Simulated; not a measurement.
## AuB: single-point calculation

System: AuB (Pnma, 8 atoms in the cell).
Method: DFT PBE, scalar-relativistic, plane waves, PAW, no spin polarisation.

The structure was made by swapping elements on the sites of another compound; it need not be a known phase. It belongs to a series of runs on one base structure; here: GeS type (Pnma, No. 62). Figures and captions count atoms from 1; the log counts them from 0 in places.

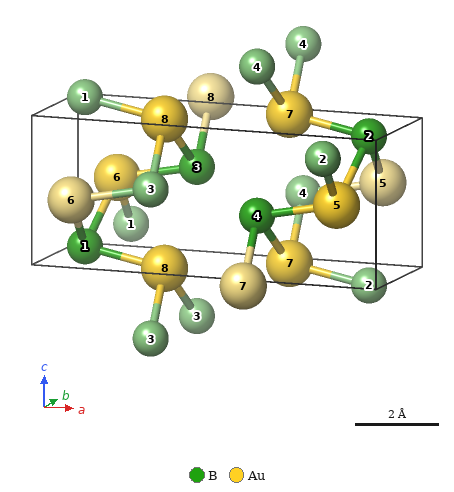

Fig. 1: The structure as given in the input (ball-and-stick view of the cell of the calculation, seen slightly off an axis; neighbours outside the cell are drawn fainter; atoms are numbered from 1 in the order of the input).

### Summary

```csv
quantity,value
outcome,converged
space group (tolerance 0.01 Å),Pnma (62)
electrons treated,88
free energy,−53210.6553 eV
Fermi energy,17.126 eV
gap on the k-point mesh,none (metallic)
pressure,15.33 GPa
largest force (length of the vector),1.496 eV/Å
hardware,"1 thread of Arm Neoverse V2, 112 GiB of memory available, shared host"
wall time,8.5 s
peak memory,0.41 GiB
```

Spin–orbit coupling is left out, which matters for Au. The cell is under a pressure of 15.3 GPa at this level, so it is not at its equilibrium volume.

### Input file
```yaml
crystal:
  lattice:
    - [8.9595852686, 0.0, 0.0]
    - [0.0, 3.1324220527, 0.0]
    - [0.0, 0.0, 3.6902506374]
  atoms:
    - { symbol: B, position: [0.121, 0.25, 0.106] }
    - { symbol: B, position: [0.879, 0.75, 0.894] }
    - { symbol: B, position: [0.379, 0.75, 0.606] }
    - { symbol: B, position: [0.621, 0.25, 0.394] }
    - { symbol: Au, position: [0.852, 0.25, 0.503] }
    - { symbol: Au, position: [0.148, 0.75, 0.497] }
    - { symbol: Au, position: [0.648, 0.75, 0.003] }
    - { symbol: Au, position: [0.352, 0.25, 0.997] }
basis:
  ecutwfc: 420
kpoints:
  mp_grid: { grid: [2, 6, 6] }
hamiltonian:
  xc: pbe
scf:
  occupations: { method: gaussian, width: 0.1 }
  lower_state_search: "off"
output:
  forces: true
  stress: true
  eigenvalues: true
```

Command:
```bash
dft run input.yaml --threads 1 --pin off --max-ram 2560MiB --backend cpu --events-out ev --progress --plain --runs-dir out
```

### Output
```
Engine: dft, aarch64-unknown-linux-gnu
Pseudopotentials: kind: paw
Pseudopotential: B, paw, valence charge 3, recommended cutoff 420 eV (normal), B.paw
Pseudopotential: Au, paw, valence charge 19, recommended cutoff 420 eV (normal), Au.paw
Functional definition: PBE
  parameter kappa = 0.804
  parameter beta = 0.06672455060314922
  exchange = pbe_x(kappa = kappa, mu = beta*pi^2/3)
  correlation = pbe_c(beta = beta)
Crystal: 8 atoms, lattice volume = 103.568 Å³
Basis set: ecut = 420 eV, 1999 PW (Γ), exchange–correlation on 120×48×50 points (8 copies of the dense FFT grid, shifted against one another)
Bands: 53, of which v1, the nominal top of the filled ones, is band 44 counted from 1 (43 counted from 0)
Symmetry: 8 space group operations
Space group: Pnma (ITA 62), of the structure as read, at distance tolerance 4.7e-5 Å
k-points: 32 of 72
Non-local potential: B, projectors of the file, l = 0: 2, l = 1: 2, l = 2: 1
Non-local potential: Au, projectors of the file, l = 0: 3, l = 1: 2, l = 2: 2, l = 3: 1
PAW form: soft (Blöchl's): semilocal exchange-correlation on the pseudo side does not see the compensation charge
PAW one-centre angular grid: B, 110 points (default); XC on 64 Gauss nodes
PAW one-centre angular grid: Au, 590 points (default); XC on 64 Gauss nodes
Initial density: superposition of atomic densities (neutral atoms: chi_scale 0, normalization atom), corrected by the library's trained network
Initial wavefunctions: pseudopotential atomic-orbital guess
Functional: x = pbe(κ = 0.804, μ = 0.2195149727645171), c = pbe(β = 0.06672455060314922)
SCF iter   1: F=—  HF=-53210.653376 eV  |F-HF|=—  |Δ(HF+E_count)|=         —  Δρ=4.84e-3  dr2=1.73e-2  ethr=1.77e-3  ⟨swp⟩=6.2  Hψ=5577  notcnv=0  defer=2
preconditioner: auto → Kerker (q_TF=auto, 2.655 Å⁻¹)  [metal: Δε(μ)=0.057 eV  Ē_g=8.524 eV  σ=0.100 eV  W_gap=0.31  n_scr=30 (ndim 8)  ℏωp=27.3 eV  f_vac=0.000  D(μ)=3.91/eV (n_scr^D=26)]
SCF iter   2: F=—  HF=-53210.655576 eV  |F-HF|=—  |Δ(HF+E_count)|=   2.20e-3  Δρ=2.74e-3  dr2=5.54e-3  ethr=1.96e-5  ⟨swp⟩=2.0  Hψ=2597  notcnv=0  defer=2
SCF iter   3: F=—  HF=-53210.655367 eV  |F-HF|=—  |Δ(HF+E_count)|=   2.09e-4  Δρ=5.36e-4  dr2=2.93e-4  ethr=6.30e-6  ⟨swp⟩=2.4  Hψ=2415  notcnv=0  defer=2
SCF iter   4: F=—  HF=-53210.655330 eV  |F-HF|=—  |Δ(HF+E_count)|=   3.74e-5  Δρ=1.69e-4  dr2=2.40e-5  ethr=3.33e-7  ⟨swp⟩=2.3  Hψ=2449  notcnv=0  defer=2
SCF iter   5: F=—  HF=-53210.655308 eV  |F-HF|=—  |Δ(HF+E_count)|=   2.12e-5  Δρ=3.82e-5  dr2=1.39e-6  ethr=2.73e-8  ⟨swp⟩=2.2  Hψ=2485  notcnv=0  defer=2
SCF iter   6: F=—  HF=-53210.655308 eV  |F-HF|=—  |Δ(HF+E_count)|=   6.30e-9  Δρ=1.09e-5  dr2=1.10e-7  ethr=1.58e-9  ⟨swp⟩=2.1  Hψ=2427  notcnv=0  defer=2
SCF iter   7: F=-53210.655308 eV  HF=-53210.655308 eV  |F-HF|=4.44e-10  |Δ(HF+E_count)|=   2.24e-8  Δρ=2.42e-6  dr2=5.59e-9  ethr=1.14e-10  ⟨swp⟩=7.8  Hψ=5545  notcnv=0
SCF 1 converged in 7 iterations: F = -53210.655308 eV  dr2 = 5.59e-9
  greatest PAW one-centre occupation: 1.000 electrons in one spin orbital (limit 2), on the Au atom at site 7 (counted from 0), in its partial waves of l = 0
```

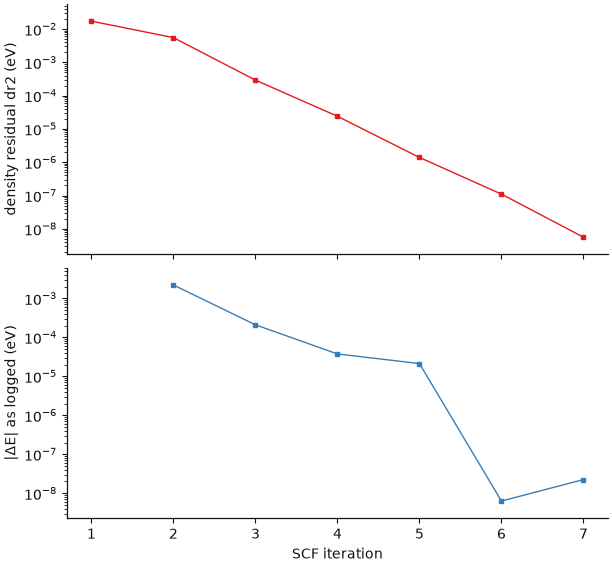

Fig. 2: Convergence of the self-consistent field: density residual dr2 and size of the energy change against the SCF iteration. The residual falls at every step.

```
SCF converged after 7 iterations
Free energy (F): -53210.655308 eV
Harris-Foulkes:  -53210.655308 eV  (|F-HF|=4.44e-10)
Internal energy: -53210.635825 eV  (E = F + TS)
E sigma→0 (E₀):  -53210.645567 eV
Entropy (-TS):   -0.019483 eV (-2.435 meV/atom)
Fermi energy:    17.126465 eV
--- Per-component energies (eV) ---
  E_band       = -1086.363611
  E_kinetic    = 2595.694706
  E_local      = -8787.548597  (includes V_loc(G=0)·N_el)
  E_nonlocal   = 337.731411
  E_hartree    = 3735.072193
  E_xc         = -1039.411240
  E_vxc        = -1252.474825  (∫ρ·V_xc dr)
  E_paw        = -39135.443945  (= ΣΔE_a)
  E_vpaw       = -1449.916195  (= ΣTr[D̂ρ^β])
  E_aug_tail   = 0.005599  (compensation charges beyond the density's cutoff)
  E_ewald      = -10916.735952
  E_smearing   = -0.019483  (= −TS)
  E_closure    = -0.000000  (closes the sum)
  Σ components = -53210.655308   (vs F -53210.655308, Δ=0.00e0)
--- Forces (eV/Å), atoms counted from 1 ---
  atom   1  B     -1.09823025     0.00000000    -0.20943095
  atom   2  B      1.09823025    -0.00000000     0.20943095
  atom   3  B      1.09823025     0.00000000    -0.20943095
  atom   4  B     -1.09823025    -0.00000000     0.20943095
  atom   5  Au     1.44039838     0.00000000    -0.40358266
  atom   6  Au    -1.44039838    -0.00000000     0.40358266
  atom   7  Au    -1.44039838     0.00000000    -0.40358266
  atom   8  Au     1.44039838    -0.00000000     0.40358266
  max |Σ_I F_I| component: 4.44e-16 eV/Å
--- Stress (GPa, compression-positive) ---
       14.489841      -0.000000      -0.000000
       -0.000000      18.002057       0.000000
       -0.000000       0.000000      13.498374
  P = ⅓ Tr σ = 15.3301 GPa (153.301 kbar)
--- Band table (eV; the first three rows and the last of 32) ---
  k-point 0: bands = ["-90.0366", "-90.0352", "-90.0329", "-90.0315", "-41.5507", "-41.5319", "-41.5220", "-41.5141", "-41.4695", "-41.4594", "-41.4422", "-41.4320", "-41.4111", "-41.3966", "-41.3907", "-41.3874", "4.4682", "5.7638", "6.5277", "7.2457", "9.2250", "9.7002", "9.7004", "10.2561", "10.3095", "10.7586", "10.8015", "10.8046", "11.0226", "11.0510", "11.3456", "11.4522", "11.7021", "11.8677", "11.8744", "11.9299", "12.0712", "12.4812", "12.7715", "12.8234", "14.7714", "17.0516", "17.0537", "17.7473", "18.3625", "18.8550", "19.3280", "19.4270", "19.5686", "19.8116", "19.9213", "21.2007", "21.2619"]
  k-point 1: bands = ["-90.0363", "-90.0350", "-90.0331", "-90.0318", "-41.5502", "-41.5344", "-41.5222", "-41.5157", "-41.4676", "-41.4575", "-41.4439", "-41.4338", "-41.4099", "-41.3958", "-41.3928", "-41.3881", "4.7789", "6.0367", "6.7252", "7.3946", "9.0602", "9.5472", "9.8843", "10.0570", "10.3239", "10.5120", "10.5750", "10.7593", "10.8794", "11.0913", "11.1172", "11.3193", "11.3657", "11.7283", "11.9795", "12.0502", "12.3031", "12.4912", "12.8881", "13.5651", "13.8396", "15.7032", "16.7169", "16.7935", "18.4178", "18.6952", "19.9724", "20.0306", "20.1898", "20.2456", "20.8643", "21.5163", "22.1240"]
  k-point 2: bands = ["-90.0356", "-90.0343", "-90.0338", "-90.0324", "-41.5485", "-41.5399", "-41.5225", "-41.5191", "-41.4624", "-41.4523", "-41.4487", "-41.4386", "-41.4067", "-41.3974", "-41.3940", "-41.3898", "5.6486", "6.7446", "7.1860", "7.5586", "8.8348", "9.2625", "9.3626", "9.7569", "10.0241", "10.2241", "10.4720", "10.5630", "10.6981", "10.8177", "11.1421", "11.4669", "11.5250", "11.8229", "12.0711", "12.1027", "12.2460", "12.4684", "12.6012", "12.9286", "13.9517", "13.9728", "16.0579", "16.7900", "17.9060", "19.0354", "19.9622", "20.8786", "21.0096", "21.1932", "21.7911", "22.1156", "24.0923"]
  k-point 31: bands = ["-90.0329", "-90.0329", "-90.0329", "-90.0329", "-41.5318", "-41.5318", "-41.5318", "-41.5318", "-41.4904", "-41.4904", "-41.4904", "-41.4904", "-41.3958", "-41.3958", "-41.3958", "-41.3958", "7.2514", "7.2514", "7.2514", "7.2514", "9.7387", "9.7387", "9.7387", "9.7387", "11.0739", "11.0739", "11.0739", "11.0739", "11.4887", "11.4887", "11.4887", "11.4887", "12.3439", "12.3439", "12.3439", "12.3439", "13.2042", "13.2042", "13.2042", "13.2042", "15.8345", "15.8345", "15.8345", "15.8345", "16.6988", "16.6988", "16.6988", "16.6988", "18.0965", "18.0965", "18.0965", "18.0965", "21.4992"]
```

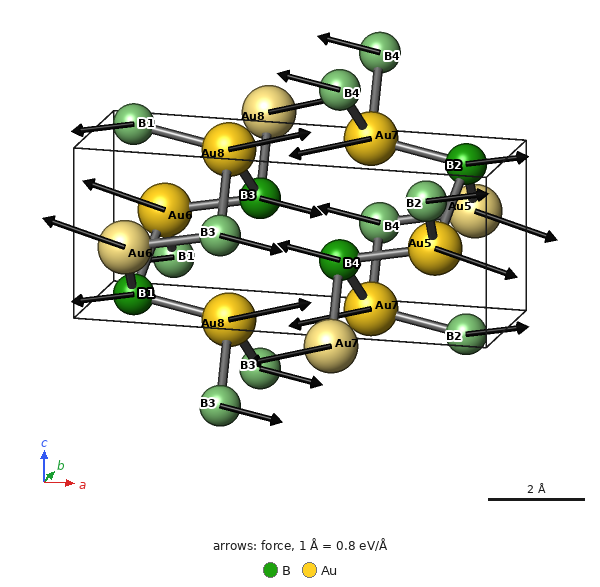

Fig. 3: Forces on the atoms as black arrows (ball-and-stick view of the cell of the calculation, seen slightly off an axis; neighbours outside the cell are drawn fainter; atoms are numbered from 1 in the order of the input). The largest act on all 4 Au atoms (1.50 eV/Å); all 4 B atoms (1.12 eV/Å). The geometry is not a stationary point of this energy.

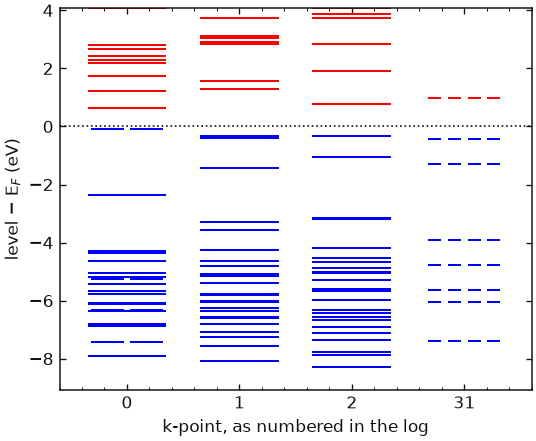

Fig. 4: Kohn–Sham levels near the Fermi level (dotted) at the few k-points that the log prints; levels within 0.02 eV of each other stand side by side. The system is metallic on the full mesh.
